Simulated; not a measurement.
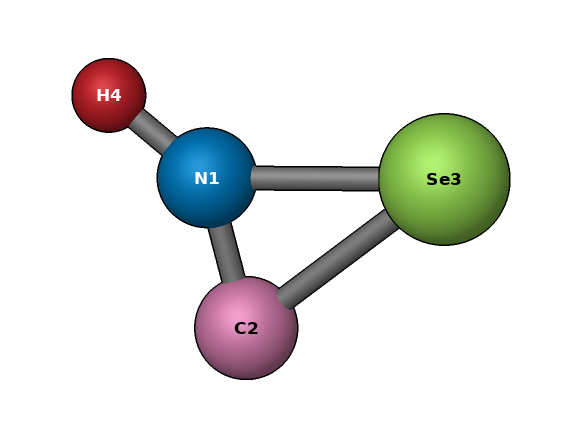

The questions are on Mulliken charges. Computed geometry: PBE-D4/def2-SVP optimisation. No frequency run is at hand to confirm it as a minimum. Properties computed with RKS PBE-D4/def2-SVP.

List the Mulliken charges.

```tsv
atom	value (e)
N1	−0.11
C2	−0.03
Se3	−0.04
H4	0.18
```

Mulliken values depend strongly on the basis set and can even reverse the polarity of a bond.

Run time: the run behind this (4 atoms in its input) took 17 s (wall time) on 2 threads of Arm Neoverse V1. The host was shared with other jobs. The program was a development build.
